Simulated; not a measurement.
# Where Mg sits on Hf(0001)

Mg atoms on one face of a Hf(0001) slab of four planes, one for every nine atoms of the outermost plane. The atoms were relaxed with PBE. Deeper planes are drawn paler.

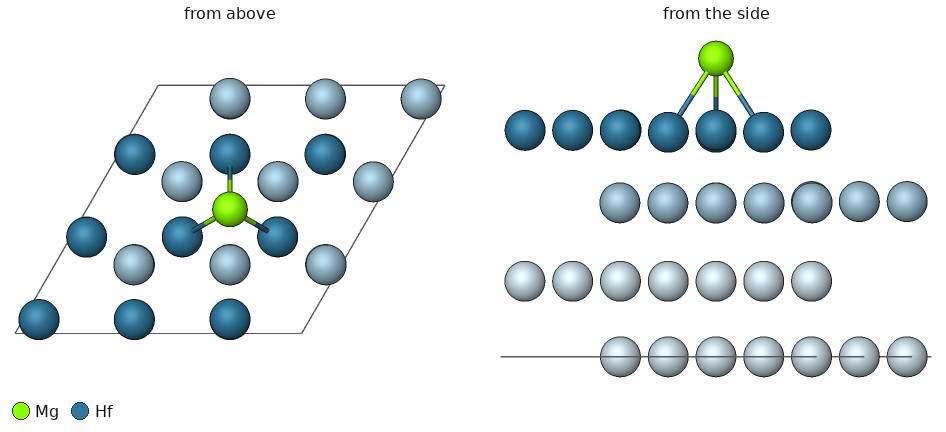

Each Mg sits in a hollow between three atoms, 2.42 Å above the outermost plane of Hf, with Mg–Hf distances of 3.08 Å. No atom of the second plane lies below it, which makes it the fcc hollow. Whether another site would be lower in energy isn't told by this run.

Run time: 31 min on 4 threads of Arm Neoverse V1, shared host (relaxation of atoms, PBE, Hf36Mg, 37 atoms, k-mesh 4×4×1, cutoff 420 eV).
